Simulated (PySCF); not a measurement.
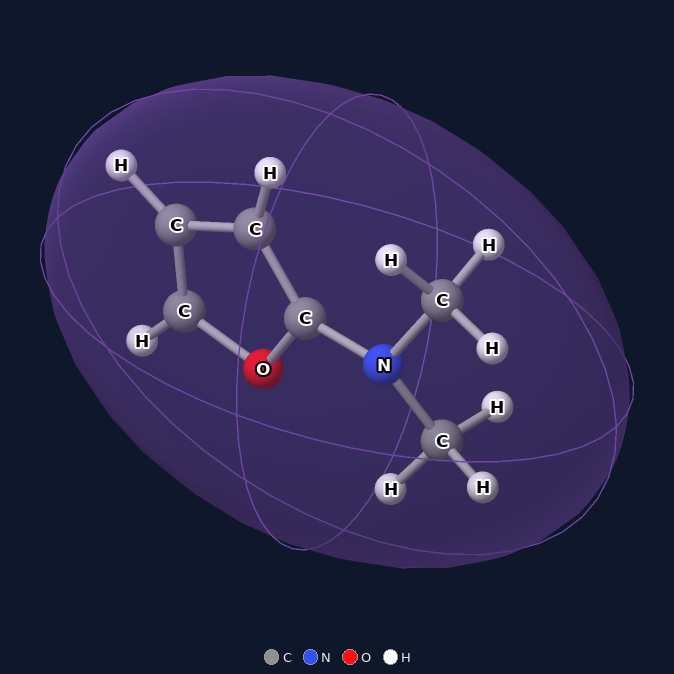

The ellipsoid shows the static dipole polarisability: its half-axes are proportional to the principal values. The geometry was computed by an optimisation with GFN2-xTB. No frequency run is at hand to confirm it as a minimum. Level of theory: PBE0/def2-SVPD (PySCF 2.14.0).

Question: Give the principal values, the mean and the anisotropy.

Answer: Principal values 58.4, 83.5, 107.6 bohr³; mean 83.2 bohr³ (12.33 Å³); anisotropy 42.6 bohr³, so the longest axis is 1.84 times the shortest.

Time and hardware: the TDDFT PBE0/def2-SVPD run behind this (17 atoms in its input) took 41 s (wall time) on one thread of Arm Neoverse V2, with a peak memory of 0.92 GiB. The host was shared with other jobs, which can slow a run.
